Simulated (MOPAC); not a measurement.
# C2H6Cl4Ga2 (SMILES [CH3][Ga-]1([Cl])[Cl+][Ga-]([CH3])([Cl])[Cl+]1) at PM6-DH+

Aim: the adiabatic ionisation energy of C2H6Cl4Ga2 at PM6-DH+, from 2 runs. 

The results are computed with MOPAC 23.2.5.

2 further runs of the same task are left out: 1 that didn't finish, 1 set aside as unsound or not needed.

### Step 1. The system as given

C2H6Cl4Ga2: 14 atoms, total charge 0, spin state singlet. As SMILES, `[CH3][Ga-]1([Cl])[Cl+][Ga-]([CH3])([Cl])[Cl+]1`. All atoms were displaced at random from a relaxed shape. The run starts from this shape.

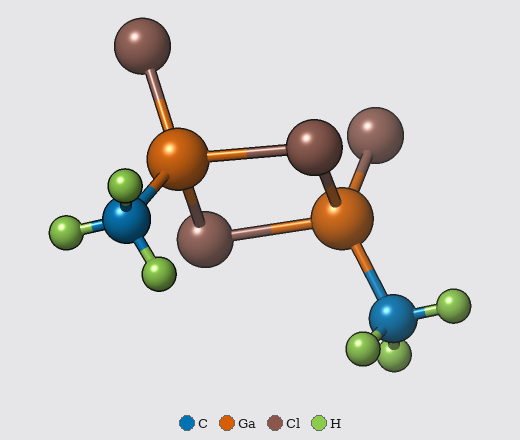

The structure, seen from a chosen angle (carbon blue, gallium orange, chlorine brown, hydrogen green).

### Step 2. A geometry optimisation at PM6-DH+

mol.mop reads:

```
PM6-DH+ BONDS MULLIK GNORM=0.02 DISP CYCLES=300 AUX(PRECISION=6) T=10M THREADS=1
C2H6Cl4Ga2
[CH3][Ga-]1([Cl])[Cl+][Ga-]([CH3])([Cl])[Cl+]1
C     -0.991004    -2.410642     1.146659
Ga     0.628492    -1.325795     1.109925
Cl     2.475782    -1.733612     2.037791
Cl     0.153445     0.917058     1.545085
Ga     0.881026     1.472823    -0.636377
C     -0.615388     2.224652    -1.657020
Cl     2.822926     2.352569    -0.390719
Cl     1.164168    -0.768173    -1.135608
H     -1.321599    -2.496361     2.190738
H     -0.760685    -3.391207     0.743137
H     -1.772654    -1.959841     0.578019
H     -0.899205     3.208352    -1.276617
H     -0.330325     2.333126    -2.699636
H     -1.495950     1.572127    -1.575707
```

Launch:

```sh
$ mopac mol.mop
```

mol.out:

```text
MOPAC v23.2.5
PM6-DH+ CALCULATION RESULTS
[...]
 *  GNORM      - EXIT WHEN GRADIENT NORM DROPS BELOW 0.020
[...]
           Empirical Formula: C2 H6 Ga2 Cl4  =    14 atoms
      MOLECULAR POINT GROUP   :   C2v
[...]
          *                 WARNING                   *
          *                                           *
[...]
          *              END OF WARNING               *
          *                                           *
[...]
 CYCLE:     1 TIME:   0.016 TIME LEFT: 10.00M  GRAD.:    49.051 HEAT: -177.4815
[...]
 CYCLE:    85 TIME:   0.008 TIME LEFT:  9.99M  GRAD.:     0.022 HEAT: -180.9571
[...]
     SCF FIELD WAS ACHIEVED
[...]
                              SUM =       -180.95707 KCAL/MOL = FINAL HEAT OF FORMATION
          TOTAL ENERGY            =      -1470.69831 EV
          ELECTRONIC ENERGY       =      -5496.59329 EV
          CORE-CORE REPULSION     =       4025.89498 EV
          COSMO AREA              =        210.07 SQUARE ANGSTROMS
          COSMO VOLUME            =        226.41 CUBIC ANGSTROMS
          GRADIENT NORM           =          0.02157          =       0.00576 PER ATOM
          IONIZATION POTENTIAL    =         11.026260 EV
          HOMO LUMO ENERGIES (EV) =        -11.026 -1.455
          NO. OF FILLED LEVELS    =         24
          MOLECULAR WEIGHT        =        311.3514         POINT GROUP:  C2v
[...]
                             CARTESIAN COORDINATES
   1    C       -0.984810282    -2.468708138     1.192638735
   2   Ga        0.638028331    -1.407133957     1.138353625
   3   Cl        2.460146543    -1.864815860     2.127111842
   4   Cl        0.197138339     0.864146283     1.449732754
   5   Ga        0.876133766     1.575148526    -0.667845451
   6    C       -0.604537271     2.295587340    -1.693451933
   7   Cl        2.803924120     2.444733543    -0.481741783
   8   Cl        1.147687637    -0.714781542    -1.032191024
   9    H       -1.350109671    -2.560887330     2.231073496
  10    H       -0.791706192    -3.487160086     0.810880712
  11    H       -1.790424455    -2.024192671     0.586036463
  12    H       -0.884436696     3.295206330    -1.315669333
  13    H       -0.321049250     2.403080063    -2.755701678
[...]
              NET ATOMIC CHARGES AND DIPOLE CONTRIBUTIONS
  ATOM NO.   TYPE          CHARGE      No. of ELECS.   s-Pop       p-Pop       d-Pop
    1          C          -0.452998        4.4530     1.08402     3.36898
    2         Ga           0.160076        2.8399     1.22739     1.61253
    3         Cl          -0.135723        7.1357     1.99334     5.13998     0.00241
    4         Cl          -0.103274        7.1033     1.99029     5.10878     0.00421
    5         Ga           0.160122        2.8399     1.22740     1.61247
    6          C          -0.453006        4.4530     1.08402     3.36899
    7         Cl          -0.135666        7.1357     1.99334     5.13992     0.00241
    8         Cl          -0.103228        7.1032     1.99029     5.10873     0.00421
    9          H           0.178839        0.8212     0.82116
   10          H           0.178855        0.8211     0.82114
   11          H           0.174140        0.8259     0.82586
   12          H           0.178844        0.8212     0.82116
[...]
 DIPOLE           X         Y         Z       TOTAL
 POINT-CHG.    -5.100    -0.559    -1.597     5.373
 HYBRID         0.898     0.099     0.282     0.946
 SUM           -4.202    -0.460    -1.315     4.427
[...]
 * JOB ENDED NORMALLY *
[...]
```

Run time: 0.81 s. Hardware: 1 thread of Arm Neoverse V1, shared host.

Step by step:

| step | energy from the first frame kept (eV) | largest force (eV/Å) |
| --- | --- | --- |
| 0 | 0.0000 | 1.0121 |
| 4 | -0.1126 | 0.2958 |
| 8 | -0.1401 | 0.1442 |
| 12 | -0.1460 | 0.1079 |
| 16 | -0.1492 | 0.0611 |
| 20 | -0.1505 | 0.0172 |
| 24 | -0.1507 | 0.0065 |
| 28 | -0.1507 | 0.0021 |
| 32 | -0.1507 | 0.0014 |
| 36 | -0.1507 | 0.0011 |
| 40 | -0.1507 | 0.0015 |
| 44 | -0.1507 | 0.0011 |
| 48 | -0.1507 | 0.0027 |
| 52 | -0.1507 | 0.0020 |
| 56 | -0.1507 | 0.0059 |
| 60 | -0.1507 | 0.0020 |
| 64 | -0.1507 | 0.0048 |
| 68 | -0.1506 | 0.0228 |
| 72 | -0.1507 | 0.0026 |
| 76 | -0.1507 | 0.0012 |
| 80 | -0.1507 | 0.0006 |
| 84 | -0.1507 | 0.0005 |

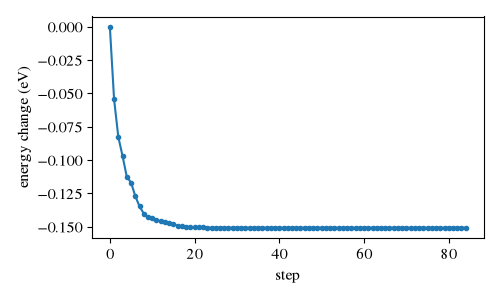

Energy along the run.

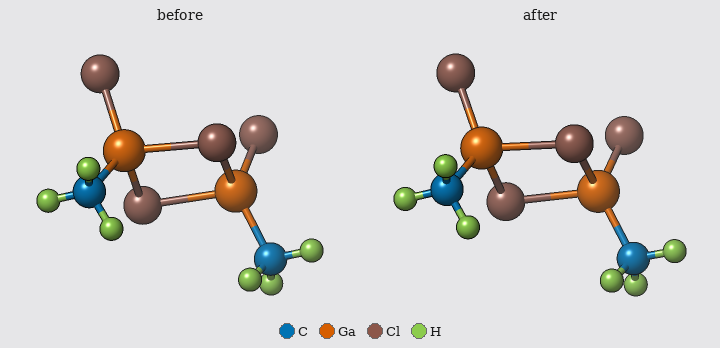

Before and after, at one scale.

After the run. Bond lengths: C1–Ga2 1.940 Å, Ga2–Cl3 2.123 Å, Ga2–Cl4 2.335 Å, Cl4–Ga5 2.335 Å, Ga5–C6 1.940 Å, Ga5–Cl7 2.123 Å, Ga2–Cl8 2.335 Å, Ga5–Cl8 2.335 Å, C1–H9 1.105 Å, C1–H10 1.105 Å, C1–H11 1.102 Å, C6–H12 1.105 Å, C6–H13 1.105 Å, C6–H14 1.102 Å. Some angles: C1–Ga2–Cl3 125.9°, C1–Ga2–Cl4 111.8°, C1–Ga2–Cl8 111.8°, Cl3–Ga2–Cl4 108.0°, Cl3–Ga2–Cl8 108.0°, Cl4–Ga2–Cl8 82.9°, Ga2–Cl4–Ga5 96.9°, Cl4–Ga5–C6 111.8°, Cl4–Ga5–Cl7 108.0°, Cl4–Ga5–Cl8 82.9°.

### Step 3. The doublet cation: a structure relaxation at PM6-DH+

mol.mop reads:

```
PM6-DH+ DISP GNORM=0.05 CHARGE=1 DOUBLET CYCLES=300 AUX(PRECISION=9) THREADS=1
C2H6Cl4Ga2

C -0.984810 1 -2.468708 1 1.192639 1
Ga 0.638028 1 -1.407134 1 1.138354 1
Cl 2.460147 1 -1.864816 1 2.127112 1
Cl 0.197138 1 0.864146 1 1.449733 1
Ga 0.876134 1 1.575149 1 -0.667845 1
C -0.604537 1 2.295587 1 -1.693452 1
Cl 2.803924 1 2.444734 1 -0.481742 1
Cl 1.147688 1 -0.714782 1 -1.032191 1
H -1.350110 1 -2.560887 1 2.231073 1
H -0.791706 1 -3.487160 1 0.810881 1
H -1.790424 1 -2.024193 1 0.586036 1
H -0.884437 1 3.295206 1 -1.315669 1
H -0.321049 1 2.403080 1 -2.755702 1
H -1.496127 1 1.649850 1 -1.642097 1
```

Launch:

```sh
$ mopac mol.mop
```

mol.out, cut to the lines that bear on the results:

```text
MOPAC v23.2.5
PM6-DH+ CALCULATION RESULTS
[...]
 *  GNORM      - EXIT WHEN GRADIENT NORM DROPS BELOW 0.050
[...]
           Empirical Formula: C2 H6 Ga2 Cl4  =    14 atoms
      MOLECULAR POINT GROUP   :   C2v
[...]
 CYCLE:     1 TIME:   0.039 TIME LEFT:  2.00D  GRAD.:    82.928 HEAT:  63.60256
[...]
 CYCLE:    80 TIME:   0.016 TIME LEFT:  2.00D  GRAD.:     0.046 HEAT:  55.32437
[...]
     SCF FIELD WAS ACHIEVED
[...]
                              SUM =         55.32437 KCAL/MOL = FINAL HEAT OF FORMATION
          TOTAL ENERGY            =      -1460.45415 EV
          ELECTRONIC ENERGY       =      -5469.05807 EV
          CORE-CORE REPULSION     =       4008.60393 EV
          COSMO AREA              =        211.48 SQUARE ANGSTROMS
          COSMO VOLUME            =        226.55 CUBIC ANGSTROMS
          GRADIENT NORM           =          0.04619          =       0.01234 PER ATOM
          IONIZATION POTENTIAL    =         14.758949 EV
          ALPHA SOMO LUMO (EV)    =        -14.759 -5.994
          BETA  SOMO LUMO (EV)    =        -14.759 -9.282
          NO. OF ALPHA ELECTRONS  =         24
          NO. OF BETA  ELECTRONS  =         23
          MOLECULAR WEIGHT        =        311.3514         POINT GROUP:  Cs
[...]
                             CARTESIAN COORDINATES
[...]
              NET ATOMIC CHARGES AND DIPOLE CONTRIBUTIONS
  ATOM NO.   TYPE          CHARGE      No. of ELECS.   s-Pop       p-Pop       d-Pop
    1          C          -0.434409        4.4344     1.08931     3.34510
    2         Ga           0.209280        2.7907     1.27374     1.51699
    3         Cl          -0.036125        7.0361     1.99385     5.03959     0.00268
    4         Cl          -0.006997        7.0070     1.99114     5.01141     0.00444
    5         Ga           0.032110        2.9679     1.26888     1.69901
    6          C          -0.399143        4.3991     1.09200     3.30715
    7         Cl           0.445375        6.5546     1.99417     4.55772     0.00273
    8         Cl          -0.006937        7.0069     1.99115     5.01135     0.00444
    9          H           0.203478        0.7965     0.79652
   10          H           0.203696        0.7963     0.79630
   11          H           0.192153        0.8078     0.80785
   12          H           0.195715        0.8043     0.80429
[...]
                    (S**2)  =    0.753236
[...]
 * JOB ENDED NORMALLY *
[...]
```

It took 1.4 s on 1 thread of Arm Neoverse V1, shared host.

Steps, from the record of the run:

| step | energy from the first frame kept (eV) | largest force (eV/Å) |
| --- | --- | --- |
| 0 | 0.0000 | 2.6745 |
| 4 | -0.2656 | 0.2847 |
| 8 | -0.2993 | 0.2045 |
| 12 | -0.3286 | 0.1680 |
| 16 | -0.3423 | 0.1106 |
| 20 | -0.3504 | 0.0521 |
| 24 | -0.3515 | 0.0183 |
| 28 | -0.3523 | 0.0413 |
| 32 | -0.3534 | 0.0317 |
| 36 | -0.3544 | 0.0218 |
| 40 | -0.3549 | 0.0273 |
| 44 | -0.3552 | 0.0105 |
| 48 | -0.3556 | 0.0160 |
| 52 | -0.3567 | 0.0287 |
| 56 | -0.3577 | 0.0201 |
| 60 | -0.3585 | 0.0170 |
| 64 | -0.3587 | 0.0118 |
| 68 | -0.3589 | 0.0064 |
| 72 | -0.3587 | 0.0143 |
| 76 | -0.3590 | 0.0014 |
| 79 | -0.3590 | 0.0010 |

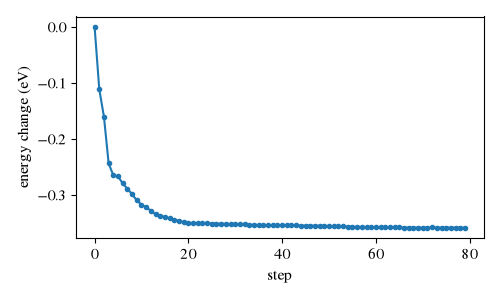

Energy along the run.

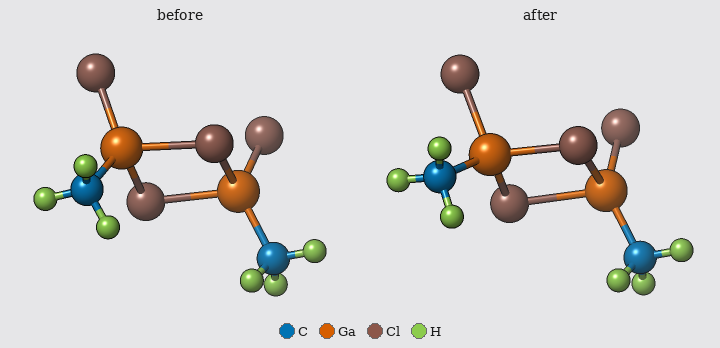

Before and after, at one scale.

After the run. Bond lengths: C1–Ga2 1.927 Å, Ga2–Cl3 2.094 Å, Ga2–Cl4 2.436 Å, Cl4–Ga5 2.234 Å, Ga5–C6 1.946 Å, Ga5–Cl7 2.278 Å, Ga2–Cl8 2.436 Å, Ga5–Cl8 2.234 Å, C1–H9 1.111 Å, C1–H10 1.111 Å, C1–H11 1.105 Å, C6–H12 1.107 Å, C6–H13 1.107 Å, C6–H14 1.113 Å. Some angles: C1–Ga2–Cl3 136.2°, C1–Ga2–Cl4 109.3°, C1–Ga2–Cl8 109.3°, Cl3–Ga2–Cl4 104.1°, Cl3–Ga2–Cl8 104.1°, Cl4–Ga2–Cl8 79.2°, Ga2–Cl4–Ga5 96.1°, Cl4–Ga5–C6 123.8°, Cl4–Ga5–Cl7 106.7°, Cl4–Ga5–Cl8 88.1°.

### Step 4. Summary of results

Level: PM6-DH+.

| quantity | value |
| --- | --- |
| run 1, PM6-DH+: total energy at the end | -54.04717 Eh |
| run 1, PM6-DH+: dipole moment | 4.43 D |
| run 1, PM6-DH+: HOMO energy | -11.03 eV |
| run 1, PM6-DH+: LUMO energy | -1.46 eV |
| run 1, PM6-DH+: HOMO–LUMO gap | 9.57 eV |
| run 1, PM6-DH+: dispersion energy | -11.77 kJ/mol |
| run 1, PM6-DH+: heat of formation | -181.0 kcal/mol |
| doublet cation: total energy at the end | -53.67070 Eh |
| doublet cation: HOMO energy (over α and β) | -14.76 eV |
| doublet cation: LUMO energy (over α and β) | -9.28 eV |
| doublet cation: dispersion energy | -11.58 kJ/mol |
| doublet cation: heat of formation | 55.3 kcal/mol |
| doublet cation: ⟨S²⟩ | 0.753 |
| adiabatic ionisation energy (to the doublet cation, no zero-point term) | 10.246 eV |

The adiabatic ionisation energy (to the doublet cation, no zero-point term) is 10.25 eV (236 kcal/mol). The optimisation (run 1, PM6-DH+) took 84 steps and changed the energy by -0.151 eV. Mulliken charges (run 1, PM6-DH+) run from -0.59 on C6 to +0.22 on H13. The optimisation (doublet cation) took 79 steps and changed the energy by -0.359 eV.
